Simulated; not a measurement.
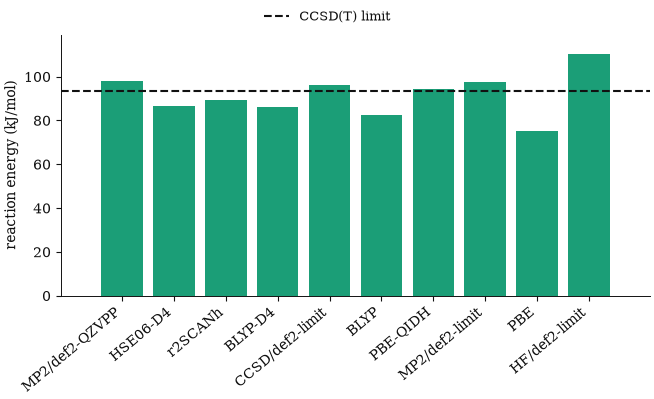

Electronic reaction energy of C₂H₈AlGaO (CO[CH2][AlH][GaH2]) + B₂H₄ (BB) → GaBH₄ ([BH2][GaH2]) + C₂H₈AlBO ([BH2][AlH][CH2]OC) (SMILES in brackets) at several levels (functionals in def2-TZVPP unless a basis is named), isolated molecules at PBE0-D4 triple-zeta geometries, minima by their frequencies, no zero-point or thermal terms. The line is frozen-core CCSD(T) at the basis limit (MP2 extrapolated from triple and quadruple zeta, plus CCSD(T) less MP2 in a smaller set). PBE-QIDH holds a correlation term that converges slowly with the basis, so part of the distance to the limit is basis error. No dispersion term is added to r2SCANh, BLYP, PBE-QIDH and PBE. The distance of MP2/def2-QZVPP to the limit includes basis error.

What do zero-point energy and temperature add?

Answer. Zero-point change −3.1 kJ/mol; at 298.15 K and 1 bar the CCSD(T) limit plus thermal terms gives an enthalpy of reaction of 89.2 and a free energy of 88.2 kJ/mol (harmonic PBE0-D4 modes, ideal gas).

Which level comes closest to the line (CCSD(T) limit), and which misses most?

Answer. Closest PBE-QIDH (94.3 kJ/mol), against 93.5 kJ/mol; farthest PBE (75.2 kJ/mol).

Caveats: no scalar relativity up to krypton; outer-core shells are correlated without core-valence functions, which makes the correlated values less sure; one conformer of each flexible molecule.
